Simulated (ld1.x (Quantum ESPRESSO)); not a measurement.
**Pseudopotential generation for Ir**

System: iridium (Ir, Z = 77), core [Xe] 4f14, reference valence 5d7 6s2 6p0, valence charge 9.
Method: ultrasoft potential, LDA (PZ), scalar-relativistic, made with ld1.x (Quantum ESPRESSO) 7.5.

## The input
```
 &input
   title='Ir', zed=77., rel=1, dft='PZ', iswitch=3,
   config='[Xe] 4f14 5d7 6s2 6p0',
   nld=3, rlderiv=3.35, eminld=-3.0, emaxld=5.0, deld=0.02
 /
 &inputp
   pseudotype=3, tm=.true., lloc=-1, rcloc=2.15,
   nlcc=.true.,
   which_augfun='PSQ', rmatch_augfun_nc=.true.,
   file_pseudopw='Ir.UPF', file_wfcaegen='ae.wfc', file_wfcncgen='nc.wfc', file_beta='beta', file_chi='chi', file_wfcusgen='us.wfc'
 /
6
6S  1  0   2.00   0.00  1.65  2.15  0.0
6S  1  0   0.00   0.15  1.65  2.15  0.0
6P  2  1   0.00   0.00  2.65  3.10  0.0
6P  2  1   0.00   0.30  2.65  3.10  0.0
5D  3  2   7.00   0.00  1.55  2.10  0.0
5D  3  2   0.00   2.95  1.55  2.10  0.0
 &test
   configts(1)='5d7 6s2 6p0'
 /
```

Command:
```bash
ld1.x < Ir.in > Ir.out
```

## The program's output
```
     Program LD1 v.7.5
     --------------------------- All-electron run ----------------------------

     Ir
     scalar relativistic calculation

     atomic number is 77.00
     dft =PZ   lsd =0 sic =0 latt =0  beta=0.20 tr2=1.0E-14
     Exchange-correlation= PZ
                           (   1   1   0   0   0   0   0)
     mesh =1277 r(mesh) = 100.10249 a.u. xmin = -7.00 dx = 0.01250
     1 Ry =  13.60569312 eV, c = 137.03599908

     n l     nl                  e(Ry)          e(Ha)          e(eV)
     1 0     1S 1( 2.00)     -5591.5143     -2795.7572    -76076.4280
     2 0     2S 1( 2.00)      -978.2370      -489.1185    -13309.5924
     2 1     2P 1( 6.00)      -850.1032      -425.0516    -11566.2427
     3 0     3S 1( 2.00)      -228.7729      -114.3865     -3112.6142
     3 1     3P 1( 6.00)      -191.3152       -95.6576     -2602.9756
     4 0     4S 1( 2.00)       -48.7551       -24.3775      -663.3464
     4 1     4P 1( 6.00)       -36.4667       -18.2333      -496.1544
     3 2     3D 1(10.00)      -150.0340       -75.0170     -2041.3163
     5 0     5S 1( 2.00)        -7.2248        -3.6124       -98.2978
     5 1     5P 1( 6.00)        -4.0368        -2.0184       -54.9232
     4 2     4D 1(10.00)       -21.3790       -10.6895      -290.8762
     4 3     4F 1(14.00)        -4.5971        -2.2986       -62.5469
     5 2     5D 1( 7.00)        -0.5407        -0.2703        -7.3563
     6 0     6S 1( 2.00)        -0.4845        -0.2422        -6.5917
     6 1     6P 1( 0.00)        -0.0993        -0.0497        -1.3515

     final scf error:  1.1E-15 reached in  27 iterations

     Etot =  -35635.003759 Ry,  -17817.501879 Ha, -484838.925575 eV

     Ekin =   39618.148403 Ry,   19809.074201 Ha,  539032.369272 eV
     Encl =  -88452.436382 Ry,  -44226.218191 Ha,-1203456.705395 eV
     Eh   =   13871.316066 Ry,    6935.658033 Ha,  188728.869613 eV
     Exc  =    -672.031846 Ry,    -336.015923 Ha,   -9143.459065 eV

     normalization and overlap integrals

     s(1S/1S) =  1.000000  <r> =   0.0174  <r2> =    0.0004  r(max) =   0.0108
     s(2S/2S) =  1.000000  <r> =   0.0736  <r2> =    0.0064  r(max) =   0.0620
     s(2P/2P) =  1.000000  <r> =   0.0663  <r2> =    0.0054  r(max) =   0.0514
     s(3S/3S) =  1.000000  <r> =   0.1906  <r2> =    0.0415  r(max) =   0.1749
     s(3P/3P) =  1.000000  <r> =   0.1914  <r2> =    0.0425  r(max) =   0.1749
     s(4S/4S) =  1.000000  <r> =   0.4236  <r2> =    0.2025  r(max) =   0.3990
     s(4P/4P) =  1.000000  <r> =   0.4508  <r2> =    0.2311  r(max) =   0.4195
     s(3D/3D) =  1.000000  <r> =   0.1733  <r2> =    0.0352  r(max) =   0.1414
     s(5S/5S) =  1.000000  <r> =   0.9766  <r2> =    1.0709  r(max) =   0.8880
     s(5P/5P) =  1.000000  <r> =   1.1329  <r2> =    1.4540  r(max) =   1.0062
     s(4D/4D) =  1.000000  <r> =   0.4787  <r2> =    0.2651  r(max) =   0.4247
     s(4F/4F) =  1.000000  <r> =   0.5352  <r2> =    0.3510  r(max) =   0.3940
     s(5D/5D) =  1.000000  <r> =   1.7212  <r2> =    3.5727  r(max) =   1.3083
     s(6S/6S) =  1.000000  <r> =   2.8819  <r2> =    9.5116  r(max) =   2.3838
     s(6P/6P) =  1.000000  <r> =   4.4658  <r2> =   23.6393  r(max) =   3.4253

     ------------------------ End of All-electron run ------------------------

     --------------------- Generating US pseudopotential ---------------------

      Generating local potential from pseudized AE potential:
      Matching radius rcloc =   2.1500

      Local pseudo, rcloc= 2.130 Estimated cut-off energy=     5.56 Ry

      Computing core charge for nlcc:

       r > 1.20 : true rho core
       r < 1.20 : rho core = a sin(br)/r    a=  14.18  b=   2.13

      Integrated core pseudo-charge :  11.47
      Wfc-us  6S rcutus= 2.130  Estimated cut-off energy=     9.30 Ry
      Wfc-us  6S rcutus= 2.130  Estimated cut-off energy=    10.05 Ry
      Wfc-us  6P rcutus= 3.099  Estimated cut-off energy=     7.65 Ry
      Wfc-us  6P rcutus= 3.099  Estimated cut-off energy=     8.28 Ry
      Wfc-us  5D rcutus= 2.078  Estimated cut-off energy=    27.00 Ry
      Wfc-us  5D rcutus= 2.078  Estimated cut-off energy=    49.70 Ry

     Q pseudized with Bessel functions
     Expected ecutrho=     174.0893 due to l1=  2   l2=  2

 %%%%%%%%%%%%%%%%%%%%%%%%%%%%%%%%%%%%%%%%%%%%%%%%%%%%%%%%%%%%%%%%%%%%%%%%%%%%%%
     Error in routine chargeps (1):
     negative rho
 %%%%%%%%%%%%%%%%%%%%%%%%%%%%%%%%%%%%%%%%%%%%%%%%%%%%%%%%%%%%%%%%%%%%%%%%%%%%%%

     stopping ...
```

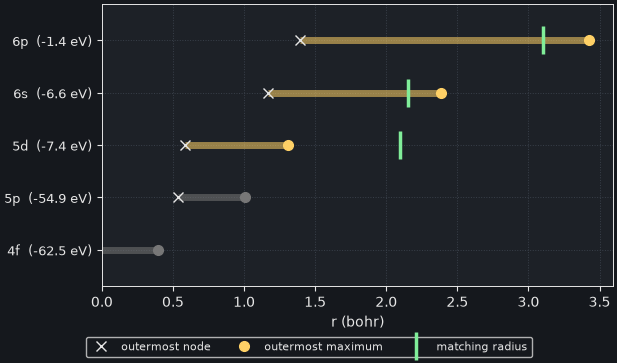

Outer shells of the all-electron reference atom: each bar runs from the outermost node (or the nucleus) to the outermost maximum of u(r); the tick is the radius chosen for the pseudo-wave. Shells without a tick have no pseudo-wave of their own. Levels, nodes and maxima are from ld1.x, scalar-relativistic.

- Radii against the shells: 5d: 2.10 bohr, outside the maximum; 6s: 2.15 bohr, between node and maximum; 6p: 3.10 bohr, between node and maximum.

## Outcome

```tsv
quantity	value
outcome	ended with an error
hardware	1 CPU thread, shared host
```

## What went wrong

The generator stopped with the message “chargeps: negative rho”. In words: the spherical valence density built from the smooth waves and the augmentation charge turned negative at some radius.

The run behind this lasted 0.16 s of wall time on one thread (processor not recorded).
